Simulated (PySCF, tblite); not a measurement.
# C₆H₁₂O₃: changes of charge

What do calculations give for the changes of charge of C₆H₁₂O₃ (`C1COCCOCCO1`)?

Programs: tblite 0.8.0 and PySCF 2.14.0, with routines of our own; each step states its level. All values are computed. Atoms count from 0.

## 1. The starting structure

21 atoms, charge 0, multiplicity 1; geometry from: start built from the parent or by distance geometry.

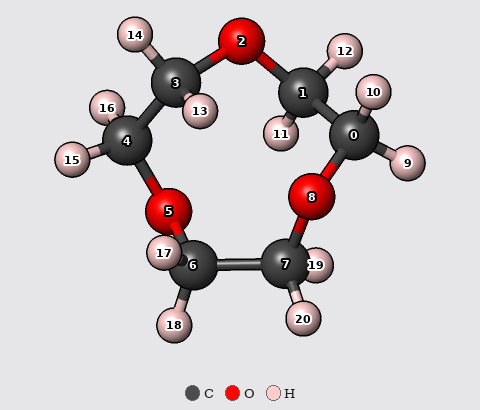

The starting geometry (carbon dark grey, oxygen red, hydrogen pink).

## 2. Geometry optimisation with GFN2-xTB

The job: settings as JSON, then the geometry in Å.

```
{"job": {"kind": "relax", "xc": "GFN2-xTB", "basis": "xTB"}, "charge": 0, "multiplicity": 1}
C      1.207800    -1.499300     0.429600
C      1.664400    -0.321500    -0.464800
O      1.817300     0.910300     0.245700
C      0.586800     1.499600     0.726200
C     -0.430200     1.879300    -0.320500
O     -1.026300     0.797500    -1.064300
C     -1.827000    -0.071100    -0.283800
C     -1.139300    -1.432900    -0.123500
O     -0.149000    -1.404400     0.896200
H      1.302200    -2.445900    -0.093000
H      1.809400    -1.543300     1.326500
H      1.069100    -0.216000    -1.347300
H      2.674600    -0.574700    -0.770100
H      0.164900     0.837200     1.504700
H      0.882800     2.417800     1.268900
H     -1.236100     2.486900     0.130400
H      0.079400     2.511800    -1.075100
H     -2.073800     0.348900     0.698800
H     -2.763900    -0.201100    -0.820100
H     -0.724100    -1.787300    -1.071200
H     -1.906800    -2.157600     0.205600
```

The run is started by

```sh
> OMP_NUM_THREADS=1 python redox_run.py task.json out
```

The driver reads the jobs from task.json and runs them one after another.

Output:

```text
step      E/eV     max force
  0    -847.36929    1.393
  1    -847.46937    0.349
  2    -847.48463    0.278
  3    -847.50107    0.210
  4    -847.51157    0.236
  5    -847.51814    0.161
  6    -847.52192    0.140
  7    -847.52435    0.095
  8    -847.52580    0.079
  9    -847.52686    0.083
 10    -847.52784    0.095
 11    -847.52890    0.079
 12    -847.52995    0.082
 13    -847.53084    0.073
 14    -847.53148    0.060
 15    -847.53193    0.042
 16    -847.53231    0.047
 17    -847.53273    0.042
 18    -847.53315    0.048
 19    -847.53353    0.041
 20    -847.53385    0.044
 21    -847.53417    0.051
 22    -847.53452    0.049
 23    -847.53488    0.047
 24    -847.53518    0.037
 25    -847.53541    0.032
 26    -847.53561    0.035
 27    -847.53574    0.025
 28    -847.53581    0.017
 29    -847.53585    0.012
 30    -847.53589    0.015
 31    -847.53591    0.012
 32    -847.53594    0.010
 33    -847.53596    0.009
```

Along the way: (not every step is listed)

| step | energy from step 0 (eV) | largest force (eV/Å) |
| --- | --- | --- |
| 0 | 0.0000 | 1.3929 |
| 1 | -0.1001 | 0.3490 |
| 2 | -0.1153 | 0.2776 |
| 3 | -0.1318 | 0.2096 |
| 4 | -0.1423 | 0.2361 |
| 5 | -0.1489 | 0.1606 |
| 6 | -0.1526 | 0.1398 |
| 7 | -0.1551 | 0.0950 |
| 8 | -0.1565 | 0.0791 |
| 10 | -0.1585 | 0.0951 |
| 12 | -0.1607 | 0.0817 |
| 14 | -0.1622 | 0.0596 |
| 16 | -0.1630 | 0.0467 |
| 18 | -0.1639 | 0.0481 |
| 20 | -0.1646 | 0.0443 |
| 22 | -0.1652 | 0.0485 |
| 24 | -0.1659 | 0.0371 |
| 26 | -0.1663 | 0.0353 |
| 28 | -0.1665 | 0.0173 |
| 29 | -0.1666 | 0.0124 |
| 30 | -0.1666 | 0.0152 |
| 31 | -0.1666 | 0.0116 |
| 32 | -0.1667 | 0.0105 |
| 33 | -0.1667 | 0.0093 |

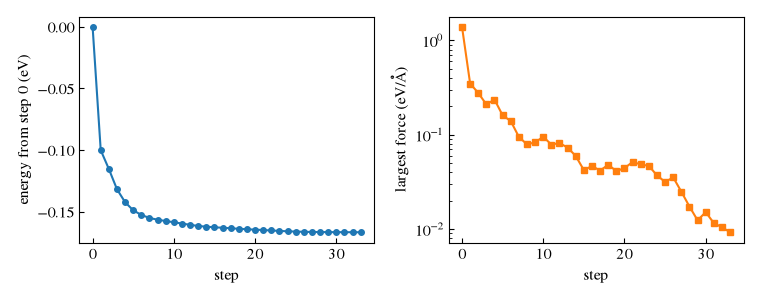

Energy and largest force along the relaxation.

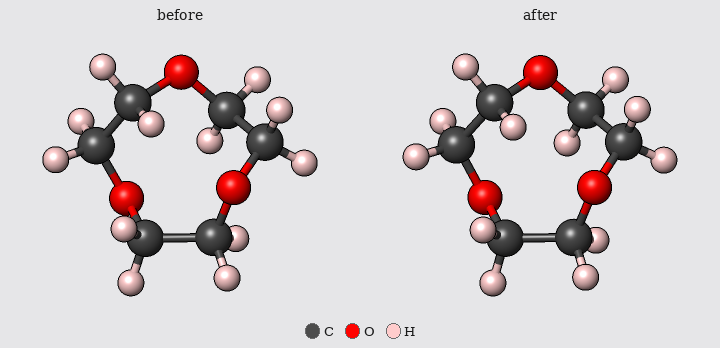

Before and after, at one scale.

Distances of close pairs at the start and the end, largest changes first:

| bond | before (Å) | after (Å) | change (Å) |
| --- | --- | --- | --- |
| O2–C3 | 1.446 | 1.412 | -0.034 |
| C4–O5 | 1.442 | 1.412 | -0.029 |
| C3–C4 | 1.508 | 1.537 | +0.029 |
| C1–H11 | 1.070 | 1.096 | +0.026 |
| C0–O8 | 1.438 | 1.412 | -0.026 |
| C1–O2 | 1.430 | 1.412 | -0.018 |
| C4–H16 | 1.109 | 1.093 | -0.016 |
| C0–H9 | 1.085 | 1.101 | +0.015 |

The final coordinates are the input of the step that follows.

## 3. Harmonic vibrations with GFN2-xTB

The job: settings as JSON, then the geometry in Å.

```
{"job": {"kind": "ir", "xc": "GFN2-xTB", "basis": "xTB"}, "charge": 0, "multiplicity": 1}
C      1.199019    -1.475030     0.435693
C      1.659549    -0.305938    -0.448070
O      1.801144     0.920221     0.238546
C      0.600230     1.461132     0.748665
C     -0.411068     1.881664    -0.329012
O     -1.027825     0.835020    -1.049552
C     -1.818814    -0.069461    -0.308368
C     -1.148738    -1.440267    -0.088268
O     -0.135607    -1.422933     0.894680
H      1.365381    -2.407708    -0.124919
H      1.798519    -1.495485     1.349050
H      0.986266    -0.192222    -1.305515
H      2.663038    -0.533675    -0.816893
H      0.131836     0.765663     1.454733
H      0.908724     2.357934     1.292372
H     -1.178845     2.506109     0.153512
H      0.100483     2.471760    -1.093409
H     -2.098146     0.357017     0.660982
H     -2.729467    -0.237485    -0.895326
H     -0.763168    -1.812481    -1.043473
H     -1.920352    -2.129952     0.273629
```

Output:

```text
mode    cm-1     km/mol
  1     120.9      4.35
  2     162.5      6.28
  3     213.4     10.68
  4     216.6      0.01
  5     299.4      0.20
  6     300.3      5.15
  7     332.4      0.27
  8     425.1      7.12
  9     433.0      0.20
 10     478.0     10.91
 11     521.0     26.79
 12     550.2     19.12
 13     801.3      0.41
 14     848.1      3.60
 15     858.1     31.42
 16     880.9     31.43
 17     906.9      3.11
 18     938.4     23.94
 19    1003.2     23.60
 20    1005.4     31.52
 21    1043.6      1.83
 22    1059.9     29.04
 23    1076.1      2.28
 24    1101.7      7.35
 25    1120.3     27.82
 26    1129.6    127.55
 27    1137.9     69.94
 28    1200.1      3.47
 29    1226.0      9.84
 30    1242.6     23.57
 31    1274.7      1.93
 32    1280.0     36.31
 33    1289.2      8.36
 34    1326.0      6.87
 35    1328.7     27.02
 36    1331.8     19.72
 37    1331.9      4.52
 38    1336.5      6.61
 39    1340.1      0.25
 40    1440.5      0.17
 41    1445.1      0.67
 42    1446.7      1.42
 43    1446.9      1.66
 44    1456.7      1.85
 45    1458.2      4.86
 46    2860.6     65.91
 47    2862.5     68.96
 48    2920.3     10.32
 49    2922.4     30.14
 50    2926.5     16.39
 51    2927.6      2.55
 52    2931.3     56.13
 53    2942.3     67.04
 54    2970.8     19.02
 55    2972.7     55.08
 56    2982.4     24.30
 57    2983.2     29.00
ZPE 468.750  H(298)-E 493.398  G(298)-E 384.772 kJ/mol  S 364.33 J/(mol K)
```

Hardware: 1 thread of Arm Neoverse V1, shared host.

Which atoms move in the most intense modes:

| cm⁻¹ | km/mol | atoms |
| --- | --- | --- |
| 1130 | 127.5 | O2 22 %, C3 16 %, C1 15 % |
| 1138 | 69.9 | O8 14 %, O5 14 % |
| 1280 | 36.3 | H9 12 %, H15 12 %, H16 12 %, H10 12 % |
| 2861 | 65.9 | H15 93 % |
| 2862 | 69.0 | H9 93 % |
| 2931 | 56.1 | H19 26 %, H17 24 %, H18 23 %, H20 22 % |
| 2942 | 67.0 | H17 47 %, H19 45 % |
| 2973 | 55.1 | H12 62 %, H14 30 % |

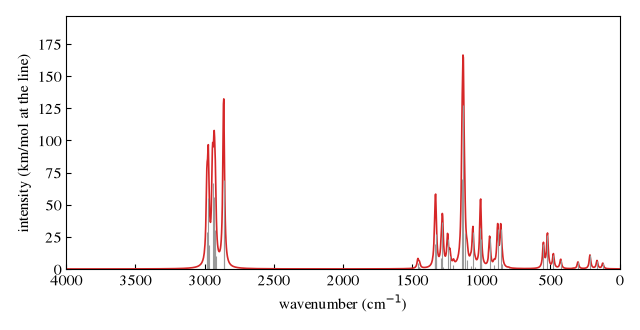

The infrared spectrum from these modes, unscaled. Lines are broadened to a width of 14 cm⁻¹ (Lorentzian).

## 4. Relaxing the molecule at PBE-D3(BJ)/def2-SVP

The job, as its differences from that of step 3:

```diff
@@ -1,2 +1,2 @@
-{"job": {"kind": "ir", "xc": "GFN2-xTB", "basis": "xTB"}, "charge": 0, "multiplicity": 1}
+{"job": {"xc": "PBE", "basis": "def2-SVP", "d3": "d3bj", "grid": 1, "kind": "geom"}, "charge": 0, "multiplicity": 1}
 C      1.199019    -1.475030     0.435693
```

Output:

```text
step   0  E = -460.60230829  max force = 0.014180
step   1  E = -460.60593253  max force = 0.002861
step   2  E = -460.60599359  max force = 0.000239
step   3  E = -460.60599775  max force = 0.000167
optimisation converged
```

Wall time 85 s (1 thread of Arm Neoverse V1, shared host).

Along the way:

| step | energy from step 0 (eV) | largest force component (eV/Å) |
| --- | --- | --- |
| 0 | 0.0000 | 0.7292 |
| 1 | -0.0986 | 0.1471 |
| 2 | -0.1003 | 0.0123 |
| 3 | -0.1004 | 0.0086 |

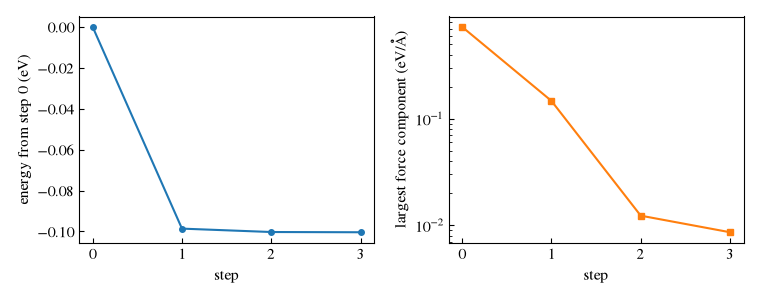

Energy and largest force along the relaxation.

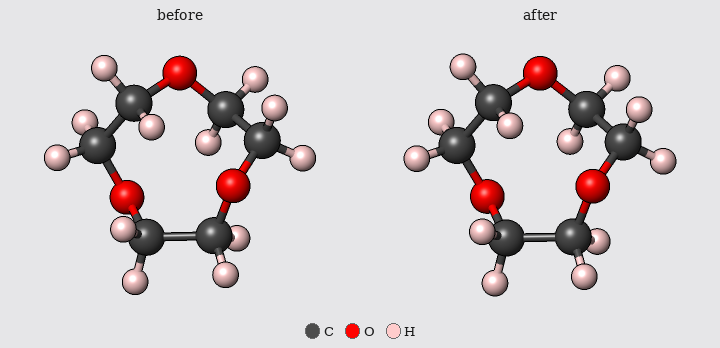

The geometry before (left) and after (right).

Close pairs (by a distance rule), those that changed most:

| bond | before (Å) | after (Å) | change (Å) |
| --- | --- | --- | --- |
| C6–H17 | 1.095 | 1.115 | +0.020 |
| C7–H19 | 1.095 | 1.115 | +0.020 |
| C0–H9 | 1.101 | 1.120 | +0.019 |
| C4–H15 | 1.101 | 1.120 | +0.019 |
| C6–H18 | 1.096 | 1.115 | +0.018 |
| C7–H20 | 1.096 | 1.115 | +0.018 |
| C3–H14 | 1.093 | 1.111 | +0.018 |
| C1–H12 | 1.093 | 1.111 | +0.018 |

The final coordinates are the input of the step that follows.

| at the end point | value |
| --- | --- |
| point group (found at 0.08 Å tolerance) | C2 |
| rotational constants (GHz, main isotopes) | 1.928, 1.880, 1.147 |
| dipole moment (D) | 1.20 |

## 5. Single point (C₆H₁₂O₃): wB97X-D3(BJ)/ma-def2-SVP

Geometry: PBE-D3(BJ)/def2-SVP.

The job: settings as JSON, then the geometry in Å.

```
{"job": {"kind": "sp", "xc": "wB97X", "basis": "ma-def2-SVP", "d3": "d3bj", "grid": 2}, "charge": 0, "multiplicity": 1}
C      1.199230    -1.499476     0.390527
C      1.686861    -0.317933    -0.448279
O      1.809943     0.911110     0.251874
C      0.615156     1.479949     0.766719
C     -0.413964     1.895694    -0.284430
O     -0.999380     0.839985    -1.035860
C     -1.820936    -0.068565    -0.324475
C     -1.169989    -1.433175    -0.085449
O     -0.133234    -1.413201     0.879270
H      1.335383    -2.431257    -0.216030
H      1.834082    -1.592695     1.296031
H      1.047885    -0.206044    -1.353140
H      2.714082    -0.563317    -0.794104
H      0.139398     0.810584     1.518660
H      0.933117     2.403392     1.297136
H     -1.206396     2.498625     0.228670
H      0.072496     2.551534    -1.036057
H     -2.148679     0.358363     0.652486
H     -2.739721    -0.239094    -0.932171
H     -0.812020    -1.843819    -1.058725
H     -1.963832    -2.120330     0.288715
```

Output:

```text
coarse grid: 17216 points
cycle   1  E = -461.0855503547  dE =  1.447e+00  |g| = 8.957e-01  |ddm| = 5.264e+00
cycle   2  E = -461.0799029046  dE =  5.647e-03  |g| = 9.732e-01  |ddm| = 1.962e+00
cycle   3  E = -461.2479891009  dE = -1.681e-01  |g| = 6.058e-02  |ddm| = 9.325e-01
cycle   4  E = -461.2488615715  dE = -8.725e-04  |g| = 2.090e-02  |ddm| = 1.326e-01
cycle   5  E = -461.2489739818  dE = -1.124e-04  |g| = 6.327e-03  |ddm| = 5.344e-02
cycle   6  E = -461.2489850900  dE = -1.111e-05  |g| = 8.676e-04  |ddm| = 1.308e-02
cycle   7  E = -461.2489853824  dE = -2.924e-07  |g| = 5.912e-04  |ddm| = 4.054e-03
final grid: 165336 points
cycle   8  E = -461.3363013226  dE = -4.119e-05  |g| = 9.964e-03  |ddm| = 6.849e-02
cycle   9  E = -461.3362973176  dE =  4.005e-06  |g| = 1.142e-02  |ddm| = 2.060e-02
cycle  10  E = -461.3363198839  dE = -2.257e-05  |g| = 2.849e-04  |ddm| = 9.052e-03
cycle  11  E = -461.3363199153  dE = -3.144e-08  |g| = 1.556e-04  |ddm| = 1.358e-03
cycle  12  E = -461.3363199218  dE = -6.456e-09  |g| = 2.915e-05  |ddm| = 3.178e-04
converged SCF energy = -461.3363199218
```

It took 21 s on 1 thread of Arm Neoverse V1, shared host; peak memory 0.8 GiB.

## 6. Single point (C₆H₁₂O₃+ (doublet)): wB97X-D3(BJ)/ma-def2-SVP

Geometry: PBE-D3(BJ)/def2-SVP, that of another charge or spin state.

The job, as its differences from that of step 5:

```diff
@@ -1,2 +1,2 @@
-{"job": {"kind": "sp", "xc": "wB97X", "basis": "ma-def2-SVP", "d3": "d3bj", "grid": 2}, "charge": 0, "multiplicity": 1}
+{"job": {"kind": "sp", "xc": "wB97X", "basis": "ma-def2-SVP", "d3": "d3bj", "grid": 2}, "charge": 1, "multiplicity": 2}
 C      1.199230    -1.499476     0.390527
```

Output:

```text
final grid: 165336 points
cycle   1  E = -460.9932040111  dE = -2.733e-09  |g| = 5.759e-05  |ddm| = 1.499e-04
converged SCF energy = -460.9932040111
```

It took 1.8 min on 1 thread of Arm Neoverse V1, shared host; peak memory 0.87 GiB.

## 7. Relaxing the molecule with GFN2-xTB

This step treats C₆H₁₂O₃+ (doublet), labelled `C1COCC[O+]CCO1` (the label fixes atoms and charge, not where charge and spin sit).

The job: settings as JSON, then the geometry in Å.

```
{"job": {"kind": "relax", "xc": "GFN2-xTB", "basis": "xTB"}, "charge": 1, "multiplicity": 2}
C      1.215500    -1.505600     0.385200
C      1.676100    -0.309300    -0.471300
O      1.827400     0.903500     0.255100
C      0.612700     1.494600     0.746100
C     -0.417200     1.891900    -0.273100
O     -1.010400     0.838300    -1.044600
C     -1.820500    -0.062700    -0.335500
C     -1.158500    -1.424200    -0.080400
O     -0.124200    -1.420000     0.878000
H      1.326000    -2.433900    -0.210700
H      1.827200    -1.596700     1.289200
H      1.039400    -0.212800    -1.353300
H      2.702900    -0.561000    -0.777500
H      0.146800     0.808700     1.509800
H      0.925600     2.420300     1.297600
H     -1.212800     2.500500     0.249700
H      0.073700     2.557700    -1.033100
H     -2.152200     0.346900     0.649000
H     -2.741800    -0.233200    -0.923800
H     -0.802700    -1.841000    -1.049900
H     -1.971400    -2.107800     0.293800
```

Output:

```text
step      E/eV     max force
  0    -834.14929    1.820
  1    -834.35198    0.749
  2    -834.39063    0.364
  3    -834.40724    0.275
  4    -834.42411    0.299
  5    -834.43223    0.230
  6    -834.43784    0.175
  7    -834.44208    0.153
  8    -834.44543    0.120
  9    -834.44806    0.115
 10    -834.45025    0.093
 11    -834.45203    0.079
 12    -834.45356    0.089
 13    -834.45484    0.077
 14    -834.45592    0.089
 15    -834.45678    0.082
 16    -834.45742    0.049
 17    -834.45797    0.049
 18    -834.45853    0.069
 19    -834.45910    0.066
 20    -834.45961    0.044
 21    -834.45999    0.048
 22    -834.46029    0.046
 23    -834.46058    0.046
 24    -834.46088    0.034
 25    -834.46115    0.034
 26    -834.46140    0.034
 27    -834.46164    0.046
 28    -834.46191    0.038
 29    -834.46220    0.042
 30    -834.46252    0.040
 31    -834.46284    0.047
 32    -834.46314    0.047
 33    -834.46337    0.029
 34    -834.46353    0.024
 35    -834.46364    0.026
 36    -834.46374    0.027
 37    -834.46384    0.023
 38    -834.46391    0.020
 39    -834.46396    0.016
 40    -834.46400    0.017
 41    -834.46405    0.018
 42    -834.46410    0.017
 43    -834.46415    0.016
 44    -834.46420    0.015
 45    -834.46425    0.017
 46    -834.46431    0.019
 47    -834.46434    0.011
 48    -834.46436    0.007
```

Step by step: (not every step is listed)

| step | energy from step 0 (eV) | largest force (eV/Å) |
| --- | --- | --- |
| 0 | 0.0000 | 1.8197 |
| 1 | -0.2027 | 0.7486 |
| 2 | -0.2413 | 0.3636 |
| 3 | -0.2580 | 0.2747 |
| 4 | -0.2748 | 0.2993 |
| 5 | -0.2829 | 0.2296 |
| 6 | -0.2886 | 0.1751 |
| 7 | -0.2928 | 0.1525 |
| 8 | -0.2961 | 0.1205 |
| 11 | -0.3027 | 0.0785 |
| 14 | -0.3066 | 0.0890 |
| 17 | -0.3087 | 0.0491 |
| 20 | -0.3103 | 0.0441 |
| 23 | -0.3113 | 0.0459 |
| 26 | -0.3121 | 0.0343 |
| 29 | -0.3129 | 0.0424 |
| 32 | -0.3139 | 0.0473 |
| 35 | -0.3144 | 0.0256 |
| 38 | -0.3146 | 0.0197 |
| 41 | -0.3148 | 0.0181 |
| 43 | -0.3149 | 0.0159 |
| 44 | -0.3149 | 0.0146 |
| 45 | -0.3150 | 0.0173 |
| 46 | -0.3150 | 0.0194 |
| 47 | -0.3151 | 0.0114 |
| 48 | -0.3151 | 0.0073 |

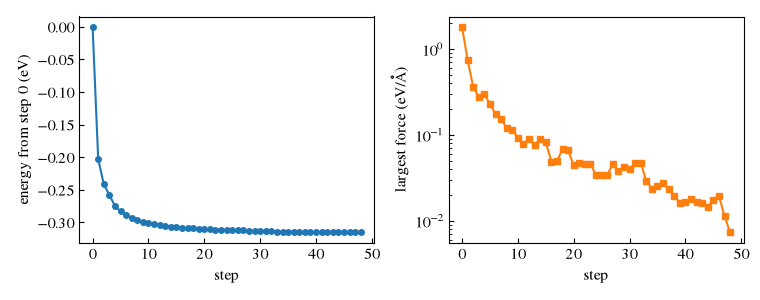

Energy and largest force along the relaxation.

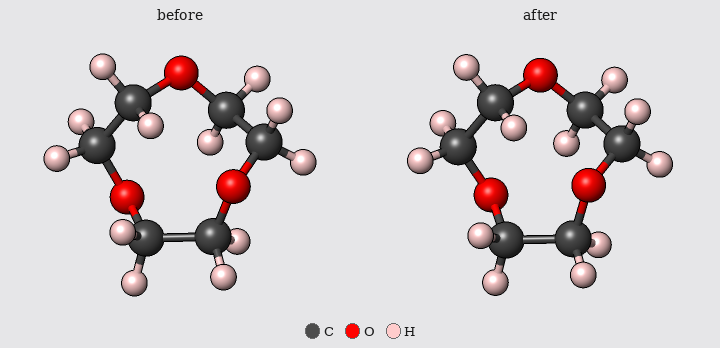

Before and after, at one scale.

Close pairs (by a distance rule), those that changed most:

| bond | before (Å) | after (Å) | change (Å) |
| --- | --- | --- | --- |
| C3–C4 | 1.502 | 1.563 | +0.061 |
| O2–C3 | 1.437 | 1.386 | -0.051 |
| C4–O5 | 1.434 | 1.390 | -0.044 |
| C0–O8 | 1.430 | 1.390 | -0.040 |
| C1–O2 | 1.422 | 1.386 | -0.036 |
| C4–H15 | 1.130 | 1.097 | -0.033 |
| C7–H20 | 1.126 | 1.095 | -0.031 |
| C3–H14 | 1.122 | 1.092 | -0.030 |

The next job starts from the end point, and lists it.

## 8. Infrared spectrum with GFN2-xTB

The job: settings as JSON, then the geometry in Å.

```
{"job": {"kind": "ir", "xc": "GFN2-xTB", "basis": "xTB"}, "charge": 1, "multiplicity": 2}
C      1.179028    -1.472517     0.388066
C      1.688817    -0.272490    -0.475235
O      1.796916     0.907245     0.244675
C      0.647756     1.454504     0.794003
C     -0.408158     1.866783    -0.282632
O     -0.915069     0.785981    -0.994705
C     -1.835867    -0.070688    -0.347316
C     -1.185590    -1.441238    -0.063388
O     -0.118800    -1.299152     0.854606
H      1.273777    -2.373585    -0.230621
H      1.811300    -1.554997     1.277118
H      0.990246    -0.147381    -1.320281
H      2.690881    -0.499925    -0.845386
H      0.165526     0.735291     1.478014
H      0.961680     2.344263     1.344215
H     -1.199537     2.417581     0.240589
H      0.079390     2.511851    -1.019597
H     -2.206237     0.371085     0.581979
H     -2.671949    -0.223696    -1.038107
H     -0.848834    -1.899752    -0.997359
H     -1.933635    -2.084950     0.411787
```

Output:

```text
mode    cm-1     km/mol
  1      99.2      7.40
  2     149.6      2.30
  3     199.7     14.32
  4     201.0     54.65
  5     291.8     10.80
  6     301.8      3.80
  7     334.5     14.54
  8     417.4     51.45
  9     429.5     21.21
 10     483.4     17.26
 11     503.7     17.48
 12     505.2     43.90
 13     736.3    454.62
 14     816.1    353.25
 15     845.5     44.29
 16     846.1    111.81
 17     868.6     51.51
 18     893.7    142.17
 19     906.3    120.15
 20     938.4     32.31
 21     971.7     10.64
 22     986.2      1.50
 23    1021.0     38.47
 24    1039.0     27.47
 25    1062.0      4.26
 26    1090.5      0.85
 27    1114.0      3.21
 28    1169.2      1.30
 29    1185.3      2.71
 30    1197.9     11.60
 31    1225.9      0.90
 32    1236.1     16.19
 33    1239.8     36.14
 34    1257.0     79.54
 35    1267.5     60.71
 36    1276.6     11.36
 37    1281.8      2.19
 38    1290.2      1.97
 39    1299.2      1.76
 40    1380.2      4.51
 41    1387.1     14.39
 42    1408.8      0.66
 43    1410.4      6.26
 44    1416.6      7.41
 45    1417.8      0.01
 46    2822.2     60.53
 47    2834.5     60.49
 48    2914.4      3.07
 49    2915.4      4.43
 50    2940.9     20.02
 51    2944.8      8.74
 52    2958.5      0.27
 53    2972.7     13.72
 54    2976.2      9.06
 55    2976.5      8.08
 56    2992.1     28.78
 57    2993.8      4.47
ZPE 458.420  H(298)-E 483.931  G(298)-E 372.133 kJ/mol  S 374.97 J/(mol K)
```

The strongest bands and the atoms that carry them (share of the mass-weighted mode):

| cm⁻¹ | km/mol | atoms |
| --- | --- | --- |
| 736 | 454.6 | C6 15 %, C7 15 %, C1 11 %, C3 11 % |
| 816 | 353.2 | C3 22 %, C1 22 %, C0 22 %, C4 22 % |
| 846 | 111.8 |  |
| 894 | 142.2 | C4 13 %, C0 12 %, H15 11 %, H9 11 % |
| 906 | 120.2 | C7 24 %, C6 24 % |
| 1257 | 79.5 | H12 15 %, H14 14 %, H11 12 %, H13 12 % |
| 1268 | 60.7 | H10 17 %, H16 17 %, H14 10 % |
| 2822 | 60.5 | H11 48 %, H13 45 % |

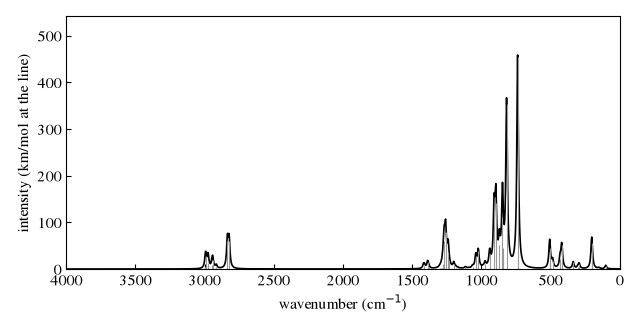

The infrared spectrum from these modes, unscaled. Lines are broadened to a width of 14 cm⁻¹ (Lorentzian).

[end of part 1 of 2]
